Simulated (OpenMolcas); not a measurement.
# GaHSF (SMILES [F][Ga][SH]) at UPBE50/ANO-S-VDZP (Cholesky decomposition)

What is the electrostatic solvation energy at fixed shape (C-PCM, ethanol) of GaHSF at UPBE50/ANO-S-VDZP (Cholesky decomposition)? 

Program for the calculation: OpenMolcas 26.06.

1 further run of the same task is left out (it didn't finish).

### Step 1. The molecule

The species is GaHSF (4 atoms), meant as a doublet with charge 0. SMILES: `[F][Ga][SH]`. The shape comes from GFN2-xTB, which is rough for such elements, and wasn't checked as a minimum.

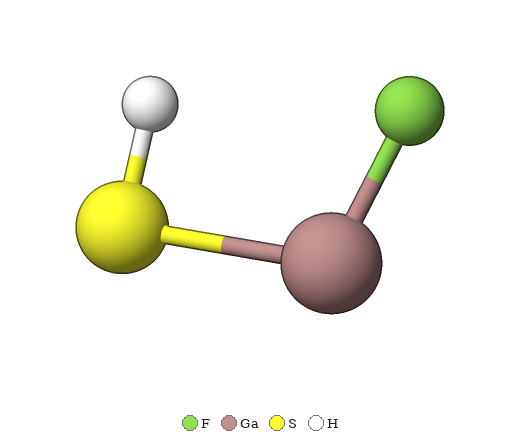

Viewed from a chosen angle; fluorine green, gallium pink, sulfur yellow, hydrogen white.

### Step 2. A single-point energy at UPBE50/ANO-S-VDZP (Cholesky decomposition)

test.inp

```
>>> EXPORT MOLCAS_PRINT=2

&gateway
  coord
  4
  bohr
  F      0.55472910    -0.45119101     3.43162926
  Ga    -1.88793088     0.75135511     1.37653320
  S     -0.39465040     0.33136348    -2.87272386
  H      1.72783329    -0.63152757    -1.93543860
  basis=ANO-S-VDZP
  group=NoSym

&seward
  medium

&scf
  uhf
  spin=2
  ksdft=HYB_GGA_XC_PBE50
  prorbitals=1 2
```

Launch:

```bash
$ export MOLCAS_MEM=1860
$ pymolcas test.inp > test.log
```

Log:

```text
--- Start Module: gateway ---

                                              &GATEWAY

                       available to each process: 1.9 GB of memory, 1 thread

++    Symmetry information:
      ---------------------

                    Character Table for C1

                             E
                    a        1  x, y, xy, Rz, z, xz, Ry, yz, Rx, I
--

++    Basis set information:
      ----------------------

      Basis set label: F.ANO-S...3S2P1D.

      Electronic valence basis set:
      ------------------
      Associated Effective Charge   9.000000 au
      Associated Actual Charge      9.000000 au
      Nuclear Model: Point charge

      Shell  nPrim  nBasis  Cartesian Spherical Contaminant
         s      10       3        X
         p       6       2        X
         d       3       1                 X

      Basis set label: GA.ANO-S...5S4P2D.

      Electronic valence basis set:
      ------------------
      Associated Effective Charge  31.000000 au
      Associated Actual Charge     31.000000 au
      Nuclear Model: Point charge

      Shell  nPrim  nBasis  Cartesian Spherical Contaminant
         s      17       5        X
         p      15       4        X
         d       9       2                 X

      Basis set label: S.ANO-S...4S3P1D.

      Electronic valence basis set:
      ------------------
      Associated Effective Charge  16.000000 au
      Associated Actual Charge     16.000000 au
      Nuclear Model: Point charge

      Shell  nPrim  nBasis  Cartesian Spherical Contaminant
         s      13       4        X
         p      10       3        X
         d       4       1                 X

      Basis set label: H.ANO-S...2S1P.

      Electronic valence basis set:
      ------------------
      Associated Effective Charge   1.000000 au
      Associated Actual Charge      1.000000 au
      Nuclear Model: Point charge

      Shell  nPrim  nBasis  Cartesian Spherical Contaminant
         s       7       2        X
         p       3       1        X
--

++    Molecular structure info:
      -------------------------

                    ************************************************
                    **** Cartesian Coordinates / bohr, angstrom ****
                    ************************************************

     Center  Label                x              y              z                     x              y              z
        1      F1               0.554729      -0.451191       3.431629              0.293550      -0.238760       1.815940
        2      GA2             -1.887931       0.751355       1.376533             -0.999050       0.397600       0.728430
        3      S3              -0.394650       0.331363      -2.872724             -0.208840       0.175350      -1.520180
        4      H4               1.727833      -0.631528      -1.935439              0.914330      -0.334190      -1.024190

                    ***************************************
                    *    InterNuclear Distances / bohr    *
                    ***************************************

               1 F1            2 GA2           3 S3            4 H4
    1 F1       0.000000
    2 GA2      3.411176        0.000000
    3 S3       6.423284        4.523546        0.000000
    4 H4       5.496736        5.094632        2.512091        0.000000

                    *******************************************
                    *    InterNuclear Distances / angstrom    *
                    *******************************************

               1 F1            2 GA2           3 S3            4 H4
    1 F1       0.000000
    2 GA2      1.805117        0.000000
    3 S3       3.399056        2.393757        0.000000
    4 H4       2.908748        2.695963        1.329341        0.000000
--

            Nuclear Potential Energy            227.94827175 au

--- Stop Module: gateway /rc=_RC_ALL_IS_WELL_ ---

--- Start Module: seward ---

                                              &SEWARD

                       available to each process: 1.9 GB of memory, 1 thread

               SEWARD will generate:
                  Multipole Moment integrals up to order  2
                  Kinetic Energy integrals
                  Nuclear Attraction integrals (point charge)
                  One-Electron Hamiltonian integrals
                  Velocity integrals
                  Orbital angular momentum around ( -1.0791   0.4398   0.5482 )
                  Velocity quadrupole around ( -1.0791   0.4398   0.5482 )
                  Cholesky decomposed two-electron repulsion integrals
                   - CD Threshold:   1.00E-06

                   Integrals are discarded if absolute value <: 1.00E-40
                   Integral cutoff threshold is set to       <: 1.00E-40

            Nuclear Potential Energy            227.94827175 au

      Basis set specifications :
      Symmetry species         a
      Basis functions           64

--- Stop Module: seward /rc=_RC_ALL_IS_WELL_ ---
--- Module seward spent 4 seconds ---

--- Start Module: scf ---

                                                &SCF

                       available to each process: 1.9 GB of memory, 1 thread

++    Input section:
      --------------

      Header of the integral files:

[... 9 lines left out ...]
      Nuclear repulsion energy =  227.94827175
[... 66 lines left out ...]
++ Convergence information
                               UHF [...]      iterations: Energy and convergence statistics
[... 20 lines left out ...]
       Convergence after  13 Iterations
[... 3 lines left out ...]
 *                                             SCF/KS-DFT Program, Final results                                             *
 *                                                       Final Results                                                       *
[... 183 lines left out ...]
++    Molecular orbitals:
      -------------------

      Title: Natural orbitals

      Molecular orbitals for symmetry species 1: a

      Basis set list:
        1 F1     1s                 14 F1     3d2+               27 GA2    5py                40 GA2    3d2+               53 S3     3pz
        2 F1     2s                 15 GA2    1s                 28 GA2    2pz                41 GA2    4d2+               54 S3     4pz
        3 F1     3s                 16 GA2    2s                 29 GA2    3pz                42 S3     1s                 55 S3     3d2-
        4 F1     2px                17 GA2    3s                 30 GA2    4pz                43 S3     2s                 56 S3     3d1-
        5 F1     3px                18 GA2    4s                 31 GA2    5pz                44 S3     3s                 57 S3     3d0
        6 F1     2py                19 GA2    5s                 32 GA2    3d2-               45 S3     4s                 58 S3     3d1+
        7 F1     3py                20 GA2    2px                33 GA2    4d2-               46 S3     2px                59 S3     3d2+
        8 F1     2pz                21 GA2    3px                34 GA2    3d1-               47 S3     3px                60 H4     1s
        9 F1     3pz                22 GA2    4px                35 GA2    4d1-               48 S3     4px                61 H4     2s
       10 F1     3d2-               23 GA2    5px                36 GA2    3d0                49 S3     2py                62 H4     2px
       11 F1     3d1-               24 GA2    2py                37 GA2    4d0                50 S3     3py                63 H4     2py
       12 F1     3d0                25 GA2    3py                38 GA2    3d1+               51 S3     4py                64 H4     2pz
       13 F1     3d1+               26 GA2    4py                39 GA2    4d1+               52 S3     2pz

  Index Energy  Occupation Coefficients ...

    1 -374.9201    2.0000         15 GA2    1s     ( 0.995),

    2  -90.0193    2.0000         42 S3     1s     ( 0.999),
[... 61 lines of this table left out ...]
   32    0.4368    0.0002         30 GA2    4pz    ( 0.508),    44 S3     3s     ( 0.436),    53 S3     3pz    ( 0.375),    57 S3     3d0    ( 0.614),
                                  58 S3     3d1+   (-0.637),

   33    0.0992    0.0002         26 GA2    4py    (-0.673),    27 GA2    5py    ( 0.343),    41 GA2    4d2+   ( 0.338),

   34    0.4975    0.0000          5 F1     3px    (-0.476),    31 GA2    5pz    ( 0.439),    37 GA2    4d0    (-0.590),    39 GA2    4d1+   ( 0.684),
[... 26 lines of this table left out ...]
   44    0.6590    0.0000         18 GA2    4s     (-1.659),    19 GA2    5s     (-1.624),    47 S3     3px    (-1.228),    60 H4     1s     ( 2.205),
                                  61 H4     2s     ( 1.770),

   45    0.7475    0.0000          3 F1     3s     ( 0.487),     9 F1     3pz    (-0.366),    19 GA2    5s     ( 0.579),    23 GA2    5px    ( 0.412),
                                  30 GA2    4pz    (-0.631),    31 GA2    5pz    ( 0.356),    37 GA2    4d0    ( 0.613),    44 S3     3s     (-0.672),
                                  45 S3     4s     (-0.702),    53 S3     3pz    (-0.504),    57 S3     3d0    ( 0.475),

   46    0.3122    0.0000         26 GA2    4py    ( 0.524),    33 GA2    4d2-   ( 0.415),    35 GA2    4d1-   (-0.436),    41 GA2    4d2+   ( 0.427),
                                  50 S3     3py    (-0.354),

   47    0.7835    0.0000         18 GA2    4s     (-0.907),    44 S3     3s     (-0.806),    48 S3     4px    (-0.589),    60 H4     1s     ( 1.168),
                                  61 H4     2s     ( 0.888),

   48    0.5274    0.0000         26 GA2    4py    ( 0.613),    51 S3     4py    (-0.839),    56 S3     3d1-   (-0.699),

   49    0.4606    0.0000         22 GA2    4px    ( 0.506),    44 S3     3s     (-0.467),    45 S3     4s     (-0.462),    47 S3     3px    (-0.624),
                                  48 S3     4px    (-0.874),    54 S3     4pz    (-0.552),    60 H4     1s     ( 0.768),

   50    0.9356    0.0000          3 F1     3s     ( 0.344),     5 F1     3px    ( 0.284),    47 S3     3px    (-0.301),    55 S3     3d2-   ( 0.353),
                                  59 S3     3d2+   (-0.323),    60 H4     1s     ( 0.273),    61 H4     2s     (-0.525),    62 H4     2px    (-0.350),
                                  64 H4     2pz    (-0.422),

   51    1.4823    0.0000          2 F1     2s     (-0.684),     3 F1     3s     (-1.107),    18 GA2    4s     ( 1.255),    22 GA2    4px    ( 1.065),
                                  61 H4     2s     (-0.708),

   52    0.8577    0.0000         30 GA2    4pz    (-0.786),    44 S3     3s     (-0.871),    45 S3     4s     (-1.243),    60 H4     1s     ( 0.694),
                                  61 H4     2s     ( 0.634),

   53    0.5623    0.0000          2 F1     2s     (-0.431),     9 F1     3pz    (-0.415),    30 GA2    4pz    ( 0.695),    39 GA2    4d1+   ( 0.444),
                                  44 S3     3s     ( 0.388),    53 S3     3pz    ( 0.370),    54 S3     4pz    ( 0.426),

[... 11 lines of this table left out ...]
   59    1.8190    0.0000         44 S3     3s     ( 1.940),    47 S3     3px    ( 1.245),    60 H4     1s     (-2.158),    61 H4     2s     (-1.090),
                                  62 H4     2px    ( 1.366),

   60    1.8417    0.0000         10 F1     3d2-   (-0.328),    11 F1     3d1-   ( 0.539),    14 F1     3d2+   (-0.315),    55 S3     3d2-   ( 0.427),
                                  59 S3     3d2+   ( 0.458),    63 H4     2py    (-0.491),

   61    2.5687    0.0000          7 F1     3py    (-0.459),    10 F1     3d2-   ( 0.533),    11 F1     3d1-   ( 0.440),    14 F1     3d2+   ( 0.627),
                                  26 GA2    4py    ( 0.428),

   62    1.3538    0.0000         63 H4     2py    ( 0.977),

--

++    Molecular properties:
      ---------------------

      Charge (e):
                      =   -0.0000
      Dipole Moment (debye):
      Origin of the operator (angstrom)=   -0.5710    0.2327    0.2901
                   X= -2.0970E+00               Y=  9.4966E-01               Z= -1.5389E-01           Total=  2.3071E+00
      Quadrupole Moment (debye*angstrom):
      Origin of the operator (angstrom)=   -0.5710    0.2327    0.2901
                  XX= -3.3525E+01              XY= -6.9978E-02              XZ= -4.1051E+00              YY= -3.4448E+01
                  YZ=  2.2041E+00              ZZ= -4.0971E+01
      In traceless form (debye*angstrom)
                  XX=  4.1838E+00              XY= -1.0497E-01              XZ= -6.1577E+00              YY=  2.8005E+00
                  YZ=  3.3062E+00              ZZ= -6.9843E+00
--

--- Stop Module: scf /rc=_RC_ALL_IS_WELL_ ---
--- Module scf spent 6 seconds ---

.##################.
.# Happy landing! #.
.##################.

    Timing: Wall=11.44 User=10.20 System=1.23
```

It took 12 s on 1 thread of Arm Neoverse V1, shared host; peak memory 0.25 GiB.

(Continued in part 2 of 2.)
